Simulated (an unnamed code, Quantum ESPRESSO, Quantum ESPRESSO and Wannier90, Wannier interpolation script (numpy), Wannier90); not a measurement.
## free-standing square V monolayer, spacing 3.216 A: anomalous Hall and Nernst conductivities from Wannier functions

Wanted: a Wannier model of free-standing square V monolayer, spacing 3.216 A with spin–orbit coupling, checked against the run, and its Hall response.

Calculated with Quantum ESPRESSO and Wannier90; PBE, plane waves, spinors with spin–orbit coupling; Wannier interpolation.

**1. The structure**

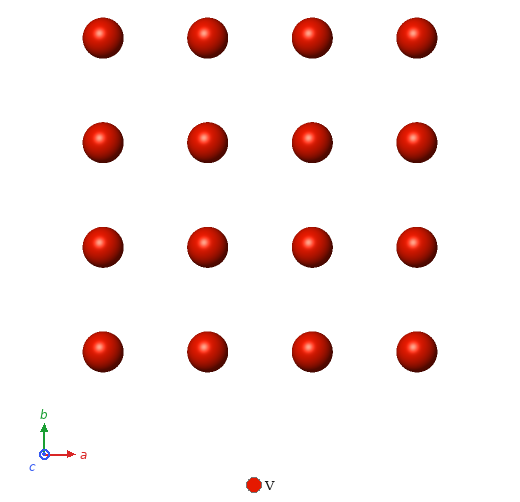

Start, viewed from above; vanadium red. 3×3×1 cells are drawn. Some periodic images of atoms are drawn too.

The cell holds 1 atom: 1 V. Its edges and angles: a = 3.216 Å, b = 3.216 Å, c = 14.000 Å, α = 90.0°, β = 90.0°, γ = 90.0°. model lattice. Vacuum lies along c.

 

**2. Self-consistent run**

Anomalous and spin Hall currents need spin–orbit coupling here, so the states are spinors from the start. The run fixes the density and the energy scale for the windows of the Wannier step. With the coupling on, the direction of the moments lowers the symmetry and decides which components may be finite.

Starting order: parallel moments, majority spin along (0.00, 0.00, 1.00).

File scf.in:

```
&control
  calculation = 'scf', prefix = 'w', outdir = './tmp', pseudo_dir = './pseudo'
/
&system
  ibrav = 0, nat = 1, ntyp = 1
  ecutwfc = 71
  occupations = 'smearing', smearing = 'fd', degauss = 0.003675
  nbnd = 29
  noncolin = .true., lspinorb = .true.
  starting_magnetization(1) = 0.173, angle1(1) = 0.0000, angle2(1) = 0.0000
/
&electrons
  conv_thr = 1e-09, mixing_beta = 0.2, mixing_mode = 'plain', electron_maxstep = 100
/
CELL_PARAMETERS angstrom
 3.21600000 0.00000000 0.00000000
 0.00000000 3.21600000 0.00000000
 0.00000000 0.00000000 14.00000000
ATOMIC_SPECIES
 V 1.0 V.upf
ATOMIC_POSITIONS crystal
 V 0.00000000 0.00000000 0.50000000
K_POINTS automatic
 5 5 1 0 0 0
```

On the command line:

```
OMP_NUM_THREADS=1 mpirun -n 2 pw.x -nk 2 -in scf.in > scf.out
```

Output:

```text
[excerpt: banner, timings and solver notes left out]
Program PWSCF v.7.5 starts
     bravais-lattice index     =            0
     lattice parameter (alat)  =       6.0774  a.u.
     unit-cell volume          =     977.1398 (a.u.)^3
     number of atoms/cell      =            1
     number of atomic types    =            1
     number of electrons       =        13.00
     number of Kohn-Sham states=           29
     kinetic-energy cutoff     =      71.0000  Ry
     charge density cutoff     =     284.0000  Ry
     scf convergence threshold =      1.0E-09
     mixing beta               =       0.2000
     number of iterations used =            8  plain     mixing
     Exchange-correlation= PBE
                           (   1   4   3   4   0   0   0)
     Noncollinear calculation with spin-orbit
     celldm(1)=   6.077359  celldm(2)=   0.000000  celldm(3)=   0.000000
     celldm(4)=   0.000000  celldm(5)=   0.000000  celldm(6)=   0.000000
     crystal axes: (cart. coord. in units of alat)
               a(1) = (   1.000000   0.000000   0.000000 )
               a(2) = (   0.000000   1.000000   0.000000 )
               a(3) = (   0.000000   0.000000   4.353234 )
     reciprocal axes: (cart. coord. in units 2 pi/alat)
               b(1) = (  1.000000  0.000000  0.000000 )
               b(2) = (  0.000000  1.000000  0.000000 )
               b(3) = (  0.000000  0.000000  0.229714 )
     PseudoPot. # 1 for V  read from file:
     ./pseudo/V.upf
     Pseudo is Norm-conserving + core correction, Zval = 13.0
     Generated using ONCVPSP code by D. R. Hamann
     atomic species   valence    mass     pseudopotential
     V                13.00     1.00000     V ( 1.00)
     16 Sym. Ops., with inversion, found
   Cartesian axes
     site n.     atom                  positions (alat units)
         1        V      tau(   1) = (   0.0000000   0.0000000   2.1766169  )
     number of k points=     6  Fermi-Dirac smearing, width (Ry)=  0.0037
                       cart. coord. in units 2pi/alat
        k(    1) = (   0.0000000   0.0000000   0.0000000), wk =   0.0400000
        k(    2) = (   0.0000000   0.2000000   0.0000000), wk =   0.1600000
        k(    3) = (   0.0000000   0.4000000   0.0000000), wk =   0.1600000
        k(    4) = (   0.2000000   0.2000000   0.0000000), wk =   0.1600000
        k(    5) = (   0.2000000   0.4000000   0.0000000), wk =   0.3200000
        k(    6) = (   0.4000000   0.4000000   0.0000000), wk =   0.1600000
     Dense  grid:    79033 G-vectors     FFT dimensions: (  36,  36, 144)
     Estimated max dynamical RAM per process >     218.13 MB
[... cut ...]
          k = 0.0000 0.4000 0.0000 (  9850 PWs)   bands (ev):
   -66.6670 -63.4840 -40.9546 -40.5077 -40.3656 -37.7647 -37.2659 -37.0090
    -3.7601  -2.7188  -2.3185  -2.0827  -1.9203  -1.8431  -1.5058  -0.2410
    -0.1496   0.8859   0.9917   1.2456   1.3428   1.5683   2.8259   3.4999
     3.8602   4.2487   4.6424   5.4007   5.4626
          k = 0.2000 0.2000 0.0000 (  9867 PWs)   bands (ev):
   -66.6683 -63.4854 -40.9454 -40.5090 -40.3603 -37.7539 -37.2607 -37.0106
    -4.4204  -2.8496  -2.8404  -2.2936  -2.2623  -1.8791  -1.8357  -0.1226
     0.0805   0.4487   0.7555   0.9807   1.0863   2.2426   2.7361   3.1469
     3.9433   4.3697   4.5128   4.8848   5.4335
          k = 0.2000 0.4000 0.0000 (  9857 PWs)   bands (ev):
   -66.6651 -63.4818 -40.9641 -40.5057 -40.3785 -37.7745 -37.2804 -37.0066
    -3.2111  -2.6110  -2.6013  -2.0530  -1.8938  -1.3643  -1.3559  -0.1164
     0.0401   0.9399   1.0190   1.2702   1.6813   2.1014   3.6218   3.8309
     4.4214   4.8078   5.2254   5.9815   6.0738
          k = 0.4000 0.4000 0.0000 (  9916 PWs)   bands (ev):
   -66.6620 -63.4785 -40.9806 -40.5025 -40.3979 -37.7921 -37.3019 -37.0027
    -3.3344  -2.4282  -2.3385  -1.9011  -1.5057  -1.1271  -0.2356   0.3414
     0.5016   1.2841   1.3172   1.6988   2.0752   3.8510   3.9734   4.6291
     5.3016   6.0261   6.4258   6.4868   6.5410
     the Fermi energy is    -1.8221 ev
!    total energy              =    -147.35234149 Ry
     estimated scf accuracy    <          9.9E-10 Ry
     smearing contrib. (-TS)   =      -0.00236386 Ry
     internal energy E=F+TS    =    -147.34997763 Ry
     The total energy is F=E-TS. E is the sum of the following terms:
     one-electron contribution =    -280.89908140 Ry
     hartree contribution      =     138.09585827 Ry
     xc contribution           =     -22.85648674 Ry
     ewald contribution        =      18.30973224 Ry
     total magnetization       =     0.00     0.00     4.09 Bohr mag/cell
     absolute magnetization    =     4.09 Bohr mag/cell
     convergence has been achieved in  16 iterations
     XML data file, charge density, pseudopotentials, collected wavefunctions
     Called by init_run:
     Called by electrons:
     Called by c_bands:
     Called by *egterg:
     Called by h_psi:
                                        0.00s GPU  (     195 calls)
     General routines
     Parallel routines
=------------------------------------------------------------------------------=
   JOB DONE.
=------------------------------------------------------------------------------=
=------------------------------------------------------------------------------=
   JOB DONE.
=------------------------------------------------------------------------------=
```

Run time: 44 s. Hardware: 2 MPI ranks of Arm Neoverse V1, shared host.

This step gave:

```yaml
fermi_energy: -1.822 eV
magnetization: 0, 0, 4.09 μB
absolute_magnetization: 4.09 μB
```

Spin moment in the sphere by atom:

```
atom  x (μB)  y (μB)  z (μB)  size
  V1    0.00    0.00    3.37  3.37
```

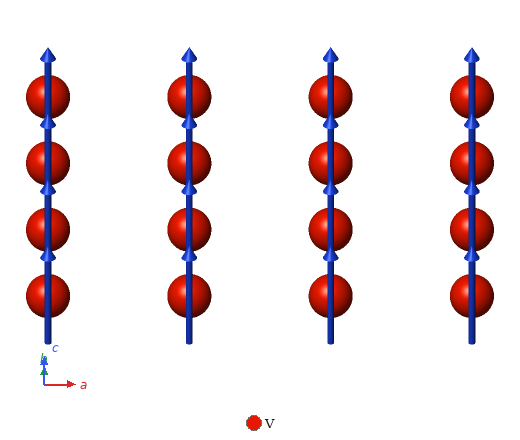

Spin moment in the sphere as arrows, the longest 3.37 μB. 3×3×1 cells are drawn. Some periodic images of atoms are drawn too.

The run ends ferromagnetic, in the typed pattern.

**3. Reference path**

A path that lies mostly off the mesh serves as the test of the interpolation.

File bands.in:

```
&control
  calculation = 'bands', prefix = 'w', outdir = './tmp', pseudo_dir = './pseudo', verbosity = 'low'
/
&system
  ibrav = 0, nat = 1, ntyp = 1
  ecutwfc = 71
  occupations = 'smearing', smearing = 'fd', degauss = 0.003675
  nbnd = 29
  noncolin = .true., lspinorb = .true.
  starting_magnetization(1) = 0.173, angle1(1) = 0.0000, angle2(1) = 0.0000
/
&electrons
  conv_thr = 1e-09, mixing_beta = 0.2, mixing_mode = 'plain', electron_maxstep = 100, diago_full_acc = .true.
/
CELL_PARAMETERS angstrom
 3.21600000 0.00000000 0.00000000
 0.00000000 3.21600000 0.00000000
 0.00000000 0.00000000 14.00000000
ATOMIC_SPECIES
 V 1.0 V.upf
ATOMIC_POSITIONS crystal
 V 0.00000000 0.00000000 0.50000000
K_POINTS crystal_b
4
 0.00000000 0.00000000 0.00000000 10
 0.00000000 0.50000000 0.00000000 10
 0.50000000 0.50000000 0.00000000 10
 0.00000000 0.00000000 0.00000000 10
```

On the command line:

```
OMP_NUM_THREADS=1 mpirun -n 2 pw.x -nk 2 -in bands.in > bands.out
```

Output:

```text
[excerpt: banner, timings and solver notes left out]
[banner, memory and clock lines left out]
     bravais-lattice index     =            0
     lattice parameter (alat)  =       6.0774  a.u.
     unit-cell volume          =     977.1398 (a.u.)^3
     number of atoms/cell      =            1
     number of atomic types    =            1
     number of electrons       =        13.00
     number of Kohn-Sham states=           29
     kinetic-energy cutoff     =      71.0000  Ry
     charge density cutoff     =     284.0000  Ry
     Exchange-correlation= PBE
[...]
-0.5571  -0.0844   0.3453   1.4321   1.4978   1.5067   1.7024   2.1479
     2.7920   3.2816   3.3696   3.9628   6.3800
          k = 0.0000 0.0000 0.0000 (  9883 PWs)   bands (ev):
   -66.6724 -63.4899 -40.9232 -40.5132 -40.3364 -37.7296 -37.2345 -37.0157
    -5.6735  -4.1059  -3.3155  -2.5247  -1.6015  -1.5744  -1.3835  -1.3439
    -0.5856  -0.1023   0.3085   1.4482   1.4748   1.5474   1.6341   2.0826
     2.7135   3.1918   3.3038   3.9037   6.3020
     XML data file, pseudopotentials, collected wavefunctions
                                        0.00s GPU  (     851 calls)
                                        0.00s GPU  (     851 calls)
```

Run time: 1.9 min. Hardware: 2 MPI ranks.

**4. States on the Wannier mesh**

This interface needs every point of a uniform mesh, without symmetry, and many empty states for the outer window.

File nscf.in:

```
&control
  calculation = 'nscf', prefix = 'w', outdir = './tmp', pseudo_dir = './pseudo', verbosity = 'low'
/
&system
  ibrav = 0, nat = 1, ntyp = 1
  ecutwfc = 71
  occupations = 'smearing', smearing = 'fd', degauss = 0.003675
  nbnd = 89
  noncolin = .true., lspinorb = .true.
  starting_magnetization(1) = 0.173, angle1(1) = 0.0000, angle2(1) = 0.0000
  nosym = .true., noinv = .true.
/
&electrons
  conv_thr = 1e-09, mixing_beta = 0.2, mixing_mode = 'plain', electron_maxstep = 100, diago_full_acc = .true.
/
CELL_PARAMETERS angstrom
 3.21600000 0.00000000 0.00000000
 0.00000000 3.21600000 0.00000000
 0.00000000 0.00000000 14.00000000
ATOMIC_SPECIES
 V 1.0 V.upf
ATOMIC_POSITIONS crystal
 V 0.00000000 0.00000000 0.50000000
K_POINTS crystal
16
 0.0000000000 0.0000000000 0.0000000000 0.06250000
 0.0000000000 0.2500000000 0.0000000000 0.06250000
 0.0000000000 0.5000000000 0.0000000000 0.06250000
 ... (the rest of the uniform mesh)
```

On the command line:

```
OMP_NUM_THREADS=1 mpirun -n 2 pw.x -nk 2 -in nscf.in > nscf.out
```

Output:

```text
[excerpt: banner, timings and solver notes left out]
[banner, memory and clock lines left out]
     bravais-lattice index     =            0
     lattice parameter (alat)  =       6.0774  a.u.
     unit-cell volume          =     977.1398 (a.u.)^3
     number of atoms/cell      =            1
     number of atomic types    =            1
     number of electrons       =        13.00
     number of Kohn-Sham states=           89
     kinetic-energy cutoff     =      71.0000  Ry
     charge density cutoff     =     284.0000  Ry
[...]
14.0415  14.3357  15.1324  15.2928  15.5756  15.6580  15.9051  15.9119
    15.9421  16.1516  16.5586  16.5745  17.8461  18.1110  18.2530  19.0693
    19.3654  19.5739  19.7476  19.8134  19.9273  20.0553  20.2992  20.5136
    20.6062  20.7278  20.7631  20.8964  20.9291  21.2178  21.4633  21.5163
    21.6721
     the Fermi energy is    -1.9109 ev
     (compare with:    -1.8221 eV, computed in scf)
     XML data file, pseudopotentials, collected wavefunctions
                                        0.00s GPU  (     598 calls)
                                        0.00s GPU  (     598 calls)
```

Run time: 4.4 min. Hardware: 2 MPI ranks.

**5. The interface to Wannier90**

Overlaps between neighbouring points give spreads and the position operator; the spin matrices serve the spin current.

File pw2wan.in:

```
&inputpp
  outdir = './tmp', prefix = 'w', seedname = 'w'
  write_mmn = .true., write_amn = .true., write_spn = .true., spn_formatted = .true.
/
```

On the command line:

```
OMP_NUM_THREADS=1 mpirun -n 2 pw2wannier90.x -in pw2wan.in > pw2wannier90.out
```

Output:

```text
[excerpt: banner, timings and solver notes left out]
[banner, memory and clock lines left out]
     Reading nscf_save data
     ./tmp/w.save/
     IMPORTANT: XC functional enforced from input :
     Exchange-correlation= PBE
                           (   1   4   3   4   0   0   0)
     Any further DFT definition will be discarded
     Please, verify this is what you really want
     Reading collected, re-writing distributed wavefunctions
      Spin CASE ( non-collinear )
  Wannier mode is: standalone
  -----------------
  *** Reading nnkp
  -----------------
[...]
0.000000    0.000000    2.176617  1  1  1    1.000000
[... cut ...]
  *** Compute  A projections
  Number of local k points =       16
  AMN calculated
  ---------------
  *** Compute  M
  ---------------
  Number of local k points =       16
  MMN calculated
  ------------------
  *** Compute  Spin
  ------------------
  Number of local k points =       16
  SPIN calculated
  *** Orbital terms are not computed
  *** SHC terms are not computed
  ----------------
  *** Write bands
  ----------------
  *** Plot info is not printed
  *** Parity info is not printed
  ------------
  *** Stop pp
  ------------
     Internal routines:
     Internal routines:
```

It took 37 s on 2 MPI ranks.

**6. Wannier90**

The subspace is chosen for smoothness across the zone with the frozen states kept; with no localisation steps the functions are the projections of the trial orbitals on that subspace.

File w.win:

```
num_wann = 18
num_bands = 81
exclude_bands = 1-8
dis_win_max = 19.81
dis_froz_max = 1.18
dis_num_iter = 40
dis_conv_tol = 1e-7
dis_mix_ratio = 0.8
num_iter = 0
conv_tol = 1e-6
conv_window = 4
num_print_cycles = 50
guiding_centres = true
spinors = true
spn_formatted = true
write_u_matrices = true
begin projections
f=0.000000,0.000000,0.500000:s;p;d
end projections
begin unit_cell_cart
ang
 3.21600000 0.00000000 0.00000000
 0.00000000 3.21600000 0.00000000
 0.00000000 0.00000000 14.00000000
end unit_cell_cart
begin atoms_frac
V 0.00000000 0.00000000 0.50000000
end atoms_frac
mp_grid = 4 4 1
begin kpoints
 0.0000000000 0.0000000000 0.0000000000
 0.0000000000 0.2500000000 0.0000000000
 0.0000000000 0.5000000000 0.0000000000
 ... (the rest of the uniform mesh)
end kpoints
```

On the command line:

```
OMP_NUM_THREADS=1 mpirun -n 2 wannier90.x w > wannier90.out
```

Output:

```text
[excerpt: banners, tables of k-points and intermediate centres left out]
                                    SYSTEM
                                    ------
                              Lattice Vectors (Ang)
                    a_1     3.216000   0.000000   0.000000
                    a_2     0.000000   3.216000   0.000000
                    a_3     0.000000   0.000000  14.000000
                   Unit Cell Volume:     144.79718  (Ang^3)
                        Reciprocal-Space Vectors (Ang^-1)
                    b_1     1.953727   0.000000   0.000000
                    b_2     0.000000   1.953727   0.000000
                    b_3     0.000000   0.000000   0.448799
 *----------------------------------------------------------------------------*
 |   Site       Fractional Coordinate          Cartesian Coordinate (Ang)     |
 +----------------------------------------------------------------------------+
 | v    1   0.00000   0.00000   0.50000   |    0.00000   0.00000   7.00000    |
 *----------------------------------------------------------------------------*
                                ------------
                                K-POINT GRID
                                ------------
             Grid size =  4 x  4 x  1      Total points =   16
 *---------------------------------- MAIN ------------------------------------*
 |  Number of Wannier Functions               :                18             |
 |  Number of Objective Wannier Functions     :                18             |
 |  Number of input Bloch states              :                81             |
 |  Output verbosity (1=low, 5=high)          :                 1             |
[... cut ...]
 |  Iter     Omega_I(i-1)      Omega_I(i)      Delta (frac.)    Time   |<-- DIS
 +---------------------------------------------------------------------+<-- DIS
[... further iterations ...]
             <<<      Delta < 1.000E-07  over  3 iterations     >>>
             <<< Disentanglement convergence criteria satisfied >>>
        Final Omega_I    20.50169320 (Ang^2)
 +----------------------------------------------------------------------------+
 Writing checkpoint file w.chk... done
 *------------------------------- WANNIERISE ---------------------------------*
[... further iterations ...]
 | Iter  Delta Spread     RMS Gradient      Spread (Ang^2)  |<-- CONV
 +--------------------------------------------------------------------+<-- CONV
 Initial State
      0     0.333E+02     0.0000000000       33.2521704018  <-- CONV
 Final State
  WF centre and spread    1  (  0.000000, -0.000000,  7.000000 )     2.47482112
  WF centre and spread    2  (  0.000000,  0.000000,  7.000000 )     2.55052474
  WF centre and spread    3  ( -0.000000,  0.000000,  7.000000 )     4.09204634
  WF centre and spread    4  (  0.000000, -0.000000,  7.000000 )     3.23916457
  WF centre and spread    5  (  0.000000,  0.000000,  7.000000 )     2.71468106
  WF centre and spread    6  ( -0.000000,  0.000000,  7.000000 )     2.92234963
  WF centre and spread    7  ( -0.000000,  0.000000,  7.000000 )     2.71468106
  WF centre and spread    8  ( -0.000000, -0.000000,  7.000000 )     2.92234963
  WF centre and spread    9  (  0.000000, -0.000000,  7.000000 )     0.84742736
  WF centre and spread   10  ( -0.000000,  0.000000,  7.000000 )     1.30654676
  WF centre and spread   11  ( -0.000000,  0.000000,  7.000000 )     0.85953699
  WF centre and spread   12  (  0.000000,  0.000000,  7.000000 )     1.20979812
  WF centre and spread   13  (  0.000000, -0.000000,  7.000000 )     0.85953699
  WF centre and spread   14  ( -0.000000, -0.000000,  7.000000 )     1.20979812
  WF centre and spread   15  ( -0.000000,  0.000000,  7.000000 )     0.73356489
  WF centre and spread   16  ( -0.000000, -0.000000,  7.000000 )     0.76941925
  WF centre and spread   17  ( -0.000000, -0.000000,  7.000000 )     0.82265978
  WF centre and spread   18  (  0.000000,  0.000000,  7.000000 )     1.00326399
  Sum of centres and spreads (  0.000000, -0.000000,126.000000 )    33.25217040
         Spreads (Ang^2)       Omega I      =    20.501693203
        ================       Omega D      =     0.000076266
                               Omega OD     =    12.750400932
    Final Spread (Ang^2)       Omega Total  =    33.252170402
 Writing checkpoint file w.chk... done
 *---------------------------------------------------------------------------*
 |                               PLOTTING                                    |
 *---------------------------------------------------------------------------*
 All done: wannier90 exiting
```

This step gave:

* gauge-invariant spread: 20.50 Å²
* diagonal spread: 7.63e-5 Å²
* off-diagonal spread: 12.75 Å²
* total spread: 33.25 Å²

[end of part 1 of 2]

[Logs and program files are shortened in this print: banners, set-up blocks, solver, clock and traceback lines can be left out without a mark of their own.]

[Logs are printed without paths, hosts, clocks, repeated set-up lines and the standing remarks that a program may print on its own settings, such as how far it seeks lower states.]

[Hosts, paths, dates, database ids (printed as entryN), source tags and the programs' standing remarks are cut or masked in the printed files.]

[Where a cell is said to come from a database of computed structures, the database is the Materials Project.]

[Lattice constants of own cells that a recipe calls measured were typed without a cited source.]
